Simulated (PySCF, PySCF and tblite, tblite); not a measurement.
# C9H9F: telling isomers apart by computed NMR

Aim: see whether computed shieldings tell isomers of C9H9F apart.

Programs: PySCF 2.14.0 with density-fitted response routines of our own, and tblite 0.8.0. All values are computed, except where a source is named. Atoms count from 0 throughout.

## Step 1: The molecule as given

19 atoms, charge 0, multiplicity 1; geometry from: MMFF94s geometry. This is the first candidate.

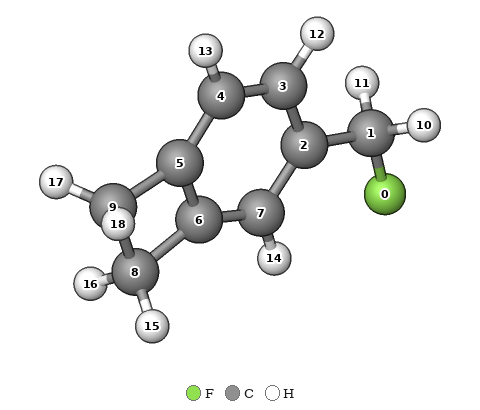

The starting geometry (fluorine green, carbon grey, hydrogen white), atoms numbered.

## Step 2: GFN2-xTB relaxation, isomer A, conformer 1

The job: settings as JSON, then the geometry in Å.

```
{"job": {"xc": "GFN2-xTB", "basis": "xTB", "kind": "relax"}, "charge": 0, "multiplicity": 1}
F      3.372800    -1.367900    -0.316000
C      2.992300    -0.078800    -0.036700
C      1.516000     0.117000     0.025400
C      0.983000     1.412700     0.302700
C     -0.396900     1.626800     0.371800
C     -1.221800     0.552800     0.122400
C     -0.719400    -0.691600    -0.159700
C      0.636400    -0.944400    -0.211700
C     -2.075800    -1.314800    -0.290200
C     -2.651200     0.110100     0.033400
H      3.435600     0.166600     0.940700
H      3.431100     0.555400    -0.795900
H      1.654400     2.239300     0.506600
H     -0.796100     2.608800     0.582500
H      0.997200    -1.935900    -0.438000
H     -2.346500    -2.074200     0.460900
H     -2.346500    -1.683200    -1.282300
H     -3.239400     0.545400    -0.781800
H     -3.234900     0.165100     0.958300
```

Started as:

```
$ OMP_NUM_THREADS=1 python ens_run.py task.json out
```

One launch serves the whole session.

The program printed:

```text
step      E/eV     max force
  0    -776.98292    1.588
  1    -777.03486    0.439
  2    -777.04561    0.277
  3    -777.05836    0.317
  4    -777.06395    0.187
  5    -777.06848    0.123
  6    -777.07019    0.099
  7    -777.07153    0.079
  8    -777.07217    0.057
  9    -777.07259    0.046
 10    -777.07292    0.048
 11    -777.07321    0.056
 12    -777.07340    0.038
 13    -777.07340    0.038
 14    -777.07347    0.030
 15    -777.07356    0.017
 16    -777.07359    0.015
 17    -777.07364    0.021
 18    -777.07368    0.015
 19    -777.07371    0.016
 20    -777.07375    0.015
 21    -777.07378    0.013
 22    -777.07381    0.012
 23    -777.07383    0.009
 24    -777.07384    0.009
 25    -777.07386    0.013
 26    -777.07387    0.008
 27    -777.07388    0.005
 28    -777.07388    0.005
 29    -777.07388    0.004
 30    -777.07388    0.004
```

Gain 0.091 eV; displacement 0.03 Å root mean square.

GFN2-xTB relaxation, isomer A, conformer 2:

The job: settings as JSON, then the geometry in Å.

```
{"job": {"xc": "GFN2-xTB", "basis": "xTB", "kind": "relax"}, "charge": 0, "multiplicity": 1}
F      3.747700     0.879700     0.400400
C      2.942500    -0.221000     0.466700
C      1.501500     0.049900     0.214500
C      1.052600     1.373700    -0.091400
C     -0.296400     1.637900    -0.323900
C     -1.176700     0.582500    -0.280400
C     -0.756600    -0.690900     0.002700
C      0.567300    -0.992800     0.259900
C     -2.134200    -1.271700    -0.098100
C     -2.615400     0.186400    -0.418800
H      3.324600    -0.945600    -0.258200
H      3.065000    -0.644200     1.483300
H      1.769700     2.182800    -0.107400
H     -0.628400     2.643900    -0.559400
H      0.858000    -2.007300     0.479700
H     -2.567400    -1.681700     0.833500
H     -2.305700    -1.981400    -0.907900
H     -3.050300     0.299300    -1.420500
H     -3.307600     0.609800     0.317800
```

The program printed:

```text
step      E/eV     max force
  0    -776.97806    2.033
  1    -777.04726    0.443
  2    -777.05604    0.272
  3    -777.06443    0.302
  4    -777.06972    0.210
  5    -777.07407    0.140
  6    -777.07592    0.101
  7    -777.07710    0.081
  8    -777.07787    0.070
  9    -777.07831    0.042
 10    -777.07859    0.040
 11    -777.07859    0.040
 12    -777.07871    0.023
 13    -777.07888    0.021
 14    -777.07891    0.024
 15    -777.07897    0.013
 16    -777.07900    0.013
 17    -777.07902    0.011
 18    -777.07903    0.008
 19    -777.07904    0.008
 20    -777.07905    0.009
 21    -777.07905    0.007
 22    -777.07905    0.003
```

Relaxing gained 0.101 eV and moved the atoms by 0.03 Å on average (rms).

## Step 3: Shieldings, isomer A, conformer 1: PBE0/pcSseg-1

The job: settings as JSON, then the geometry in Å.

```
{"job": {"xc": "PBE0", "basis": "pcSseg-1", "kind": "nmr", "pop": true}, "charge": 0, "multiplicity": 1}
F      3.341847    -1.344696    -0.311823
C      2.970451    -0.056698    -0.021930
C      1.474377     0.111939     0.020194
C      0.969710     1.377149     0.305206
C     -0.397935     1.637089     0.367296
C     -1.218416     0.562562     0.128895
C     -0.715724    -0.705464    -0.156545
C      0.628183    -0.974225    -0.220689
C     -2.089289    -1.309832    -0.287208
C     -2.650856     0.105749     0.030451
H      3.421078     0.187577     0.948309
H      3.415953     0.579010    -0.797496
H      1.669295     2.182192     0.483625
H     -0.763096     2.628354     0.590450
H      1.033045    -1.949905    -0.440534
H     -2.325382    -2.072545     0.452790
H     -2.331114    -1.686562    -1.279478
H     -3.222971     0.562241    -0.775524
H     -3.218959     0.175315     0.956547
```

The program printed:

```text
coarse grid: 16440 points
cycle   1  E = -447.4849751115  dE =  1.800e+00  |g| = 5.370e-01  |ddm| = 4.485e+00
cycle   2  E = -447.4586765544  dE =  2.630e-02  |g| = 6.933e-01  |ddm| = 1.270e+00
cycle   3  E = -447.5447618343  dE = -8.609e-02  |g| = 9.279e-02  |ddm| = 7.080e-01
cycle   4  E = -447.5462402624  dE = -1.478e-03  |g| = 4.688e-02  |ddm| = 1.276e-01
cycle   5  E = -447.5467896130  dE = -5.494e-04  |g| = 1.372e-02  |ddm| = 5.744e-02
cycle   6  E = -447.5468347376  dE = -4.512e-05  |g| = 3.364e-03  |ddm| = 1.573e-02
cycle   7  E = -447.5468371451  dE = -2.407e-06  |g| = 6.503e-04  |ddm| = 4.191e-03
final grid: 160824 points
cycle   8  E = -447.6139296962  dE = -4.972e-05  |g| = 8.310e-03  |ddm| = 7.005e-02
cycle   9  E = -447.6139253902  dE =  4.306e-06  |g| = 9.729e-03  |ddm| = 2.143e-02
cycle  10  E = -447.6139475196  dE = -2.213e-05  |g| = 1.290e-03  |ddm| = 1.105e-02
cycle  11  E = -447.6139478205  dE = -3.009e-07  |g| = 2.288e-04  |ddm| = 1.337e-03
cycle  12  E = -447.6139478291  dE = -8.619e-09  |g| = 1.109e-04  |ddm| = 3.086e-04
cycle  13  E = -447.6139478321  dE = -2.916e-09  |g| = 3.386e-05  |ddm| = 1.362e-04
cycle  14  E = -447.6139478323  dE = -2.743e-10  |g| = 7.456e-06  |ddm| = 3.927e-05
converged SCF energy = -447.6139478323

GIAO shielding tensors (ppm)
atom      isotropic    diamagn.    paramagn.     s11        s22        s33       span
  0 F      435.446     472.678     -37.232    409.403    421.276    475.657     66.253
  1 C       99.495     237.242    -137.748     63.571     80.458    154.456     90.885
  2 C       43.493     263.311    -219.818    -54.300     21.461    163.318    217.618
  3 C       61.230     252.724    -191.495    -41.797     47.396    178.090    219.886
  4 C       59.964     251.955    -191.991    -36.308     39.394    176.805    213.113
  5 C       37.428     263.426    -225.998    -69.723     22.736    159.272    228.996
  6 C       34.691     260.499    -225.808    -75.793     19.575    160.291    236.084
  7 C       64.372     248.570    -184.198    -29.153     37.971    184.299    213.452
  8 C      156.416     252.150     -95.734    149.593    151.912    167.744     18.151
  9 C      156.491     254.331     -97.840    149.373    152.436    167.663     18.290
 10 H       25.760      26.797      -1.036     20.280     27.297     29.704      9.424
 11 H       25.760      26.796      -1.036     20.279     27.297     29.704      9.425
 12 H       24.614      32.514      -7.899     20.772     24.410     28.661      7.889
 13 H       24.366      31.777      -7.411     21.049     25.018     27.032      5.982
 14 H       24.111      33.020      -8.910     19.960     23.132     29.240      9.280
 15 H       28.417      29.331      -0.914     24.383     26.884     33.983      9.600
 16 H       28.418      29.327      -0.909     24.380     26.885     33.988      9.608
 17 H       28.438      29.301      -0.862     24.472     26.731     34.112      9.640
 18 H       28.440      29.299      -0.859     24.470     26.732     34.118      9.648
```

It took 34 s on 1 thread of AMD EPYC 7B13, shared host.

In short: HOMO -6.80 eV, LUMO -0.29 eV; dipole 1.67 D.

## Step 4: Shieldings, isomer A, conformer 2: PBE0/pcSseg-1

The job: settings as JSON, then the geometry in Å.

```
{"job": {"xc": "PBE0", "basis": "pcSseg-1", "kind": "nmr", "pop": false}, "charge": 0, "multiplicity": 1}
F      3.704202     0.887777     0.393244
C      2.915159    -0.231074     0.471674
C      1.462580     0.063285     0.205785
C      1.037230     1.352196    -0.081917
C     -0.302515     1.654739    -0.334039
C     -1.172717     0.597669    -0.279304
C     -0.748705    -0.700503     0.010792
C      0.561719    -1.009916     0.259541
C     -2.141311    -1.265437    -0.096098
C     -2.614047     0.180526    -0.419827
H      3.309696    -0.943941    -0.263594
H      3.052544    -0.640389     1.480643
H      1.771157     2.143674    -0.109912
H     -0.606128     2.666710    -0.555932
H      0.907545    -2.008446     0.485358
H     -2.538857    -1.680515     0.828467
H     -2.283224    -1.984438    -0.901070
H     -3.034068     0.311851    -1.415539
H     -3.290063     0.615483     0.314265
```

The program printed:

```text
coarse grid: 16440 points
cycle   1  E = -447.4838476588  dE =  1.799e+00  |g| = 5.370e-01  |ddm| = 4.456e+00
cycle   2  E = -447.4573269377  dE =  2.652e-02  |g| = 6.946e-01  |ddm| = 1.320e+00
cycle   3  E = -447.5437073354  dE = -8.638e-02  |g| = 9.354e-02  |ddm| = 7.396e-01
cycle   4  E = -447.5452093908  dE = -1.502e-03  |g| = 4.721e-02  |ddm| = 1.333e-01
cycle   5  E = -447.5457632495  dE = -5.539e-04  |g| = 1.425e-02  |ddm| = 6.131e-02
cycle   6  E = -447.5458126264  dE = -4.938e-05  |g| = 3.358e-03  |ddm| = 1.663e-02
cycle   7  E = -447.5458151013  dE = -2.475e-06  |g| = 6.264e-04  |ddm| = 4.132e-03
final grid: 160824 points
cycle   8  E = -447.6137566254  dE = -5.042e-05  |g| = 8.136e-03  |ddm| = 6.921e-02
cycle   9  E = -447.6137528836  dE =  3.742e-06  |g| = 9.436e-03  |ddm| = 2.070e-02
cycle  10  E = -447.6137737967  dE = -2.091e-05  |g| = 1.287e-03  |ddm| = 1.071e-02
cycle  11  E = -447.6137740945  dE = -2.978e-07  |g| = 2.629e-04  |ddm| = 1.345e-03
cycle  12  E = -447.6137741061  dE = -1.157e-08  |g| = 1.456e-04  |ddm| = 3.793e-04
cycle  13  E = -447.6137741115  dE = -5.424e-09  |g| = 2.636e-05  |ddm| = 1.643e-04
cycle  14  E = -447.6137741117  dE = -1.528e-10  |g| = 7.633e-06  |ddm| = 3.479e-05
converged SCF energy = -447.6137741117

GIAO shielding tensors (ppm)
atom      isotropic    diamagn.    paramagn.     s11        s22        s33       span
  0 F      436.500     470.124     -33.624    411.158    423.817    474.524     63.365
  1 C       99.504     238.789    -139.285     63.803     80.258    154.450     90.647
  2 C       44.055     263.583    -219.529    -53.871     21.953    164.082    217.953
  3 C       60.495     249.994    -189.499    -45.170     38.956    187.699    232.868
  4 C       58.844     252.116    -193.272    -38.013     38.042    176.502    214.515
  5 C       37.178     263.590    -226.412    -69.228     22.263    158.499    227.727
  6 C       35.834     260.152    -224.318    -73.065     20.209    160.360    233.425
  7 C       65.830     251.708    -185.878    -24.403     46.038    175.856    200.259
  8 C      156.776     252.123     -95.346    149.942    152.303    168.085     18.143
  9 C      156.613     254.304     -97.691    149.421    152.466    167.953     18.532
 10 H       25.768      27.122      -1.353     20.262     27.434     29.609      9.347
 11 H       25.767      27.122      -1.355     20.264     27.428     29.609      9.346
 12 H       23.976      31.979      -8.003     19.551     23.333     29.044      9.493
 13 H       24.267      31.882      -7.615     20.975     24.723     27.104      6.129
 14 H       24.758      33.773      -9.015     21.182     24.332     28.759      7.577
 15 H       28.460      29.316      -0.857     24.422     26.882     34.076      9.654
 16 H       28.459      29.311      -0.852     24.418     26.882     34.077      9.659
 17 H       28.439      29.303      -0.864     24.473     26.738     34.106      9.633
 18 H       28.440      29.308      -0.868     24.473     26.739     34.108      9.635
```

Run time: 31 s. Hardware: 1 thread of AMD EPYC 7B13, shared host.

This run: HOMO -6.83 eV, LUMO -0.41 eV; dipole 2.10 D.

## Step 5: Averages, isomer A: properties at PBE0/pcSseg-1

The job: settings as JSON, then the geometry in Å.

```
{"job": {"study": "conf", "smiles": "FCc1ccc2c(c1)CC2", "search": {"seed": 7648, "n_embed": 60, "ff_keep": 14, "window": 2.5, "nmax": 4, "temps": [250, 298.15, 350], "t_ref": 298.15, "order": 0.0005}, "level": {"nmr": {"xc": "PBE0", "basis": "pcSseg-1"}}, "kind": "conf"}, "charge": 0, "multiplicity": 1}
F      3.341847    -1.344696    -0.311823
C      2.970451    -0.056698    -0.021930
C      1.474377     0.111939     0.020194
C      0.969710     1.377149     0.305206
C     -0.397935     1.637089     0.367296
C     -1.218416     0.562562     0.128895
C     -0.715724    -0.705464    -0.156545
C      0.628183    -0.974225    -0.220689
C     -2.089289    -1.309832    -0.287208
C     -2.650856     0.105749     0.030451
H      3.421078     0.187577     0.948309
H      3.415953     0.579010    -0.797496
H      1.669295     2.182192     0.483625
H     -0.763096     2.628354     0.590450
H      1.033045    -1.949905    -0.440534
H     -2.325382    -2.072545     0.452790
H     -2.331114    -1.686562    -1.279478
H     -3.222971     0.562241    -0.775524
H     -3.218959     0.175315     0.956547
```

The program printed:

```text
conformer  sym    E(xTB)   E(DFT)   G(298.15 K)  weight  dipole/D
    1     Cs      0.119    0.000    0.000   0.6895    1.670
    2     Cs      0.000    0.106    0.473   0.3105    2.095

mean shielding (ppm) by class
class atoms           250 K   298.15 K      350 K
  0 F  0            435.765    435.773     435.78
  1 C  1             99.497     99.497     99.498
  2 C  2             43.663     43.668     43.671
  3 C  3             61.008     61.002     60.997
  4 C  4             59.625     59.616     59.609
  5 C  5             37.353     37.351     37.349
  6 C  6             35.037     35.046     35.053
  7 C  7             64.813     64.825     64.834
  8 C  8            156.525    156.528     156.53
  9 C  9            156.528    156.529     156.53
 10 H  10,11         25.763     25.763     25.763
 11 H  12            24.421     24.416     24.412
 12 H  13            24.336     24.335     24.335
 13 H  14            24.307     24.312     24.316
 14 H  15,16          28.43      28.43     28.431
 15 H  17,18         28.439     28.439     28.439
```

The search (ETKDG and KDG, MMFF94s, GFN2-xTB) embedded 60 structures, kept 2 distinct ones after the force field and 2 after xTB; 2 were carried on (window 2.5 kcal/mol at the search's own energies). Energies: PBE0/pcSseg-1 with D3(BJ).

The conformers at 298 K:

```
no.  group  mirror pair  ΔE xTB  ΔE DFT    ΔG  weight (%)  μ (D)  F0–C1–C2–C3 (°)     A, B, C (GHz)
  1     Cs           no    0.12    0.00  0.00        68.9   1.67             -180  3.15, 0.88, 0.70
  2     Cs           no    0.00    0.11  0.47        31.1   2.10                0  3.88, 0.81, 0.68
```

Energies in kcal/mol. ΔG holds xTB vibrations and rotation, symmetry numbers and mirror pairs.

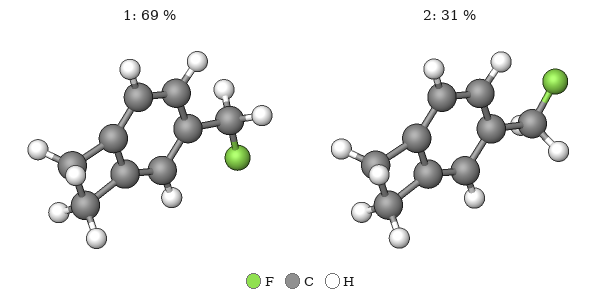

Conformers, most populated first.

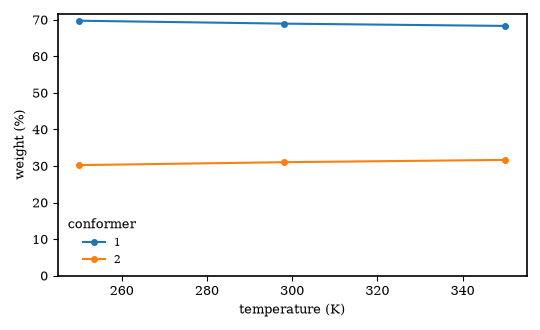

Weights against temperature.

How the weights hang on the way they are made:

```
                      scheme    1   2  mean μ (D)
             DFT free energy   69  31        1.80
DFT energy, symmetry counted   54  46        1.86
            DFT energy alone   54  46        1.86
xTB energy, symmetry counted   45  55        1.90
             xTB free energy   60  40        1.84
       lowest conformer only  100   0        1.67
               equal weights   50  50        1.88
```

Shifts against references run at the same level (¹³C TMS 186.9, ¹H TMS 31.72, ¹⁹F CFCl3 170.9 ppm of shielding), by class of atoms, at 298 K:

```
   atoms                                              environment   no. 1   no. 2  average
      C6                              substituted aromatic carbon   152.2   151.1    151.9
      C5                              substituted aromatic carbon   149.5   149.7    149.6
      C2                              substituted aromatic carbon   143.4   142.9    143.3
      C4                                              aromatic CH   127.0   128.1    127.3
      C3                                              aromatic CH   125.7   126.4    125.9
      C7                                              aromatic CH   122.6   121.1    122.1
      C1                 sp3 CH2 bonded to F, on an aromatic ring    87.4    87.4     87.4
      C8                              sp3 CH2 on an aromatic ring    30.5    30.1     30.4
      C9                              sp3 CH2 on an aromatic ring    30.4    30.3     30.4
     H14                               hydrogen on an aromatic CH    7.61    6.96     7.40
     H13                               hydrogen on an aromatic CH    7.35    7.45     7.38
     H12                               hydrogen on an aromatic CH    7.10    7.74     7.30
H10, H11  hydrogen on an sp3 CH2 bonded to F, on an aromatic ring    5.96    5.95     5.95
H15, H16               hydrogen on an sp3 CH2 on an aromatic ring    3.30    3.26     3.29
H17, H18               hydrogen on an sp3 CH2 on an aromatic ring    3.28    3.28     3.28
      F0                                fluorine on an sp3 carbon  -264.5  -265.6   -264.8
```

Effective distances for nuclear Overhauser effects, ⟨r⁻⁶⟩^(−1/6) over all pairs of two classes (Å): H12···H13 2.48; H15···H17 2.66; H10···H12 2.82; H10···H14 3.10; H14···H15 3.48; H13···H17 3.49.

## Step 6: GFN2-xTB relaxation, isomer B, conformer 1

The job: settings as JSON, then the geometry in Å.

```
{"job": {"xc": "GFN2-xTB", "basis": "xTB", "kind": "relax"}, "charge": 0, "multiplicity": 1}
F      1.206000    -2.477200    -1.114800
C      1.898500    -1.332000    -0.864800
C      1.081800    -0.227800    -0.292900
C      1.636400     1.027500     0.019900
C      0.844900     2.059800     0.561700
C     -0.527400     1.879700     0.762800
C     -1.050700     0.657800     0.436300
C     -0.274900    -0.356500    -0.068200
C     -1.433300    -1.316000    -0.174000
C     -2.317600    -0.156900     0.412700
H      2.691000    -1.604700    -0.148300
H      2.358400    -1.024600    -1.795700
H      2.695400     1.196000    -0.113700
H      1.311400     3.015100     0.795000
H     -1.144100     2.682200     1.171100
H     -1.725100    -1.622500    -1.174200
H     -1.390300    -2.200400     0.463900
H     -3.100900     0.190500    -0.268700
H     -2.769200    -0.380900     1.384200
```

The program printed:

```text
step      E/eV     max force
  0    -777.01239    0.939
  1    -777.05597    0.522
  2    -777.06728    0.261
  3    -777.07757    0.268
  4    -777.08244    0.188
  5    -777.08636    0.116
  6    -777.08780    0.082
  7    -777.08854    0.071
  8    -777.08891    0.053
  9    -777.08912    0.038
 10    -777.08912    0.038
 11    -777.08920    0.037
 12    -777.08933    0.031
 13    -777.08938    0.028
 14    -777.08953    0.021
 15    -777.08961    0.021
 16    -777.08968    0.019
 17    -777.08973    0.015
 18    -777.08979    0.018
 19    -777.08986    0.018
 20    -777.08992    0.018
 21    -777.08998    0.018
 22    -777.09003    0.016
 23    -777.09007    0.013
 24    -777.09011    0.013
 25    -777.09013    0.013
 26    -777.09015    0.009
 27    -777.09016    0.006
 28    -777.09017    0.004
 29    -777.09017    0.004
```

Relaxing gained 0.078 eV and moved the atoms by 0.03 Å on average (rms).

GFN2-xTB relaxation, isomer B, conformer 2:

The job: settings as JSON, then the geometry in Å.

```
{"job": {"xc": "GFN2-xTB", "basis": "xTB", "kind": "relax"}, "charge": 0, "multiplicity": 1}
F      3.353100    -0.978800     0.412200
C      2.023700    -1.331400     0.409200
C      1.108800    -0.208600     0.111700
C      1.559900     1.099700    -0.168400
C      0.659600     2.135700    -0.441900
C     -0.721300     1.905400    -0.478900
C     -1.143100     0.630600    -0.214200
C     -0.261000    -0.387600     0.076200
C     -1.354500    -1.412200     0.241100
C     -2.359800    -0.248000    -0.077300
H      1.906600    -2.134300    -0.323800
H      1.805600    -1.741400     1.414600
H      2.624100     1.303300    -0.135800
H      1.050000     3.133000    -0.656200
H     -1.420100     2.711400    -0.695800
H     -1.378700    -2.226600    -0.475500
H     -1.474800    -1.831200     1.245900
H     -2.944400    -0.405800    -0.993400
H     -3.043600    -0.003900     0.742800
```

The program printed:

```text
step      E/eV     max force
  0    -777.03877    1.042
  1    -777.06962    0.396
  2    -777.07618    0.179
  3    -777.08014    0.212
  4    -777.08320    0.181
  5    -777.08624    0.122
  6    -777.08769    0.085
  7    -777.08849    0.056
  8    -777.08895    0.056
  9    -777.08923    0.039
 10    -777.08923    0.039
 11    -777.08934    0.031
 12    -777.08951    0.027
 13    -777.08958    0.023
 14    -777.08974    0.027
 15    -777.08981    0.018
 16    -777.08987    0.018
 17    -777.08992    0.017
 18    -777.09000    0.020
 19    -777.09009    0.023
 20    -777.09016    0.019
 21    -777.09022    0.018
 22    -777.09027    0.015
 23    -777.09030    0.013
 24    -777.09033    0.011
 25    -777.09035    0.011
 26    -777.09038    0.011
 27    -777.09040    0.013
 28    -777.09041    0.010
 29    -777.09042    0.005
 30    -777.09042    0.004
```

The energy fell by 0.052 eV, and the atoms moved 0.03 Å (root mean square).

(Continued in part 2 of 4.)
